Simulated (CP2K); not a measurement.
# GFN2-xTB run of AlNH2Cl (SMILES [NH2][Al][Cl])

What is the vertical electron affinity of AlNH2Cl at GFN2-xTB? 

The results are computed with CP2K 2026.2.

4 further runs of the same task are left out: 2 that didn't finish, 2 set aside as unsound or not needed. Runs told in other sessions of the task aren't counted.

## 1. Starting point

AlNH2Cl has 5 atoms, charge 0, and is taken as a doublet. SMILES: `[NH2][Al][Cl]`. The shape is that of a PBE0-D4/def2-TZVP optimisation. This is one conformer, not always the lowest.

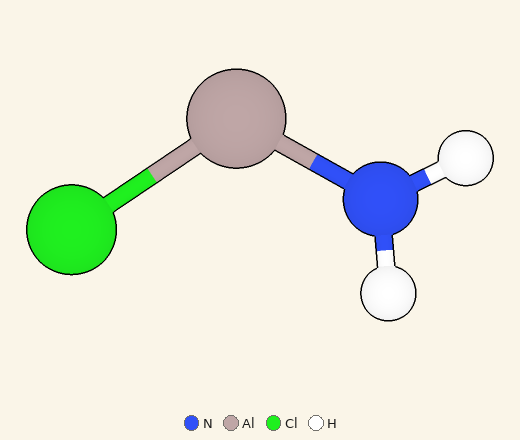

Viewed from a chosen angle; nitrogen blue, aluminium light grey, chlorine green, hydrogen white.

## 2. A single-point energy at GFN2-xTB

The input, qs.inp:

```
&GLOBAL
  PROJECT qs
  RUN_TYPE ENERGY
  PRINT_LEVEL MEDIUM
&END GLOBAL

&FORCE_EVAL
  METHOD Quickstep
  &DFT
    CHARGE 0
    MULTIPLICITY 2
    UNRESTRICTED_KOHN_SHAM T
    &QS
      METHOD XTB
      EPS_DEFAULT 1.0E-10
      &XTB
        GFN_TYPE TBLITE
        &TBLITE
          METHOD GFN2
        &END TBLITE
        CHECK_ATOMIC_CHARGES F
      &END XTB
    &END QS
    &POISSON
      PERIODIC NONE
      POISSON_SOLVER ANALYTIC
    &END POISSON
    &SCF
      SCF_GUESS ATOMIC
      EPS_SCF 1.0E-06
      MAX_SCF 150
      ADDED_MOS 8
      &DIAGONALIZATION
        ALGORITHM STANDARD
      &END DIAGONALIZATION
      &MIXING
        METHOD DIRECT_P_MIXING
        ALPHA 0.4
      &END MIXING
      &SMEAR ON
        METHOD FERMI_DIRAC
        ELECTRONIC_TEMPERATURE [K] 300
        FIXED_MAGNETIC_MOMENT 1.0
      &END SMEAR
    &END SCF
    &PRINT
      &MOMENTS
        PERIODIC F
        REFERENCE COM
        MAX_MOMENT 1
      &END MOMENTS
      &MO ON
        ENERGIES T
        OCCUPATION_NUMBERS T
        NDIGITS 6
        &EACH
          QS_SCF 0
        &END EACH
        ADD_LAST NUMERIC
      &END MO
      &HIRSHFELD OFF
      &END HIRSHFELD
    &END PRINT
  &END DFT
  &SUBSYS
    &CELL
      ABC [angstrom] 19.2 18.8 18.3
      PERIODIC NONE
    &END CELL
    &COORD
      N      8.743900    10.124900     9.001400
      Al     9.695900     9.371600    10.282500
      Cl    11.200300     8.013500     9.674200
      H      7.999700    10.786500     9.149900
      H      8.876700     9.945900     8.017500
    &END COORD
  &END SUBSYS
&END FORCE_EVAL
```

On the command line:

```console
$ OMP_NUM_THREADS=1 cp2k.psmp -i qs.inp > qs.out 2>&1
```

Log:

```text
CP2K| version string:                                       CP2K version 2026.2
[...]
 GLOBAL| Method name                                                        CP2K
[...]
 GLOBAL| Run type                                                         ENERGY
[...]
                             - Atoms:                                          5
[...]
                             - Spherical basis functions:                     24
[...]
 Number of electrons:                                                          9
[...]
  *** SCF run converged in    19 steps ***
[...]
  Fermi energy:                                                -0.29309780267400
[...]
 TB_DIPOLE| Moment [Debye]         -1.84197504       1.64616326       0.48777845
 TB_DIPOLE| Derivative [a.u.]       0.00000000       0.00000000       0.00000000
[...]
 ENERGY| Total FORCE_EVAL ( QS ) energy [hartree]             -9.594509050684552
[...]
```

Wall time 0.78 s (1 thread of Intel Xeon 6975P-C (Granite Rapids), shared host); peak memory 0.19 GiB.

## 3. The singlet anion, same level

The input, job.inp:

```
&GLOBAL
 PROJECT job
 RUN_TYPE ENERGY
 PRINT_LEVEL MEDIUM
&END GLOBAL

&FORCE_EVAL
 METHOD QS
 &DFT
  CHARGE -1
  MULTIPLICITY 1
  # Quickstep
  &QS
   METHOD XTB
   EPS_DEFAULT 1.0E-10
   &XTB
    GFN_TYPE TBLITE
    &TBLITE
     METHOD GFN2
    &END TBLITE
    CHECK_ATOMIC_CHARGES F
   &END XTB
  &END QS
  &POISSON
   PERIODIC NONE
   POISSON_SOLVER ANALYTIC
  &END POISSON
  # SCF settings
  &SCF
   SCF_GUESS ATOMIC
   EPS_SCF 1.0E-06
   MAX_SCF 150
   ADDED_MOS 8
   &DIAGONALIZATION
    ALGORITHM STANDARD
   &END DIAGONALIZATION
   &MIXING
    METHOD DIRECT_P_MIXING
    ALPHA 0.4
   &END MIXING
   &SMEAR ON
    METHOD FERMI_DIRAC
    ELECTRONIC_TEMPERATURE [K] 300
   &END SMEAR
  &END SCF
  # extra output
  &PRINT
   &MOMENTS
    PERIODIC F
    REFERENCE COM
    MAX_MOMENT 1
   &END MOMENTS
   &MO ON
    ENERGIES T
    OCCUPATION_NUMBERS T
    NDIGITS 6
    &EACH
     QS_SCF 0
    &END EACH
    ADD_LAST NUMERIC
   &END MO
   &HIRSHFELD OFF
   &END HIRSHFELD
  &END PRINT
 &END DFT
 # atoms, cell and kinds
 &SUBSYS
  &CELL
   ABC [angstrom] 19.2 18.8 18.3
   PERIODIC NONE
  &END CELL
  &COORD
   N      8.743900    10.124900     9.001400
   Al     9.695900     9.371600    10.282500
   Cl    11.200300     8.013500     9.674200
   H      7.999700    10.786500     9.149900
   H      8.876700     9.945900     8.017500
  &END COORD
 &END SUBSYS
&END FORCE_EVAL
```

On the command line:

```console
$ OMP_NUM_THREADS=1 cp2k.psmp -i job.inp > job.out 2>&1
```

Log:

```text
CP2K| version string:                                       CP2K version 2026.2
[...]
 GLOBAL| Method name                                                        CP2K
[...]
 GLOBAL| Run type                                                         ENERGY
[...]
                             - Atoms:                                          5
[...]
                             - Spherical basis functions:                     24
[...]
 Number of electrons:                                                         18
[...]
  *** SCF run converged in    19 steps ***
[...]
  Fermi energy:                                                 0.03417794607679
[...]
 TB_DIPOLE| Moment [Debye]         -0.22284318       0.25619554       0.95547082
 TB_DIPOLE| Derivative [a.u.]       0.00000000       0.00000000       0.00000000
[...]
 ENERGY| Total FORCE_EVAL ( QS ) energy [hartree]             -9.759699651647434
[...]
```

Wall time 0.76 s (1 thread of Intel Xeon 6975P-C (Granite Rapids), shared host); peak memory 0.19 GiB.

## 4. Summary of results

Level: GFN2-xTB.

```
                                                  quantity         value
                             doublet AlNH2Cl: total energy   -9.59451 Eh
doublet AlNH2Cl: dipole moment (from atomic charges alone)        2.52 D
       doublet AlNH2Cl: HOMO energy (highest over α and β)      -9.05 eV
        doublet AlNH2Cl: LUMO energy (lowest over α and β)      -8.55 eV
                        doublet AlNH2Cl: dispersion energy  -5.94 kJ/mol
                               singlet anion: total energy   -9.75970 Eh
                                singlet anion: HOMO energy      -0.47 eV
                                singlet anion: LUMO energy       1.83 eV
                              singlet anion: HOMO–LUMO gap       2.30 eV
                          singlet anion: dispersion energy  -6.96 kJ/mol
         vertical electron affinity (to the singlet anion)      4.495 eV
```

In words: At fixed nuclei the extra electron is bound by 4.50 eV (434 kJ/mol). A minimal valence basis can't be trusted even for the sign of an electron affinity. No empirical shift is applied, and without it xTB methods put this difference several eV too high. The dipole (doublet AlNH2Cl) comes from point charges on the atoms alone, without atomic dipoles, so it is partial.
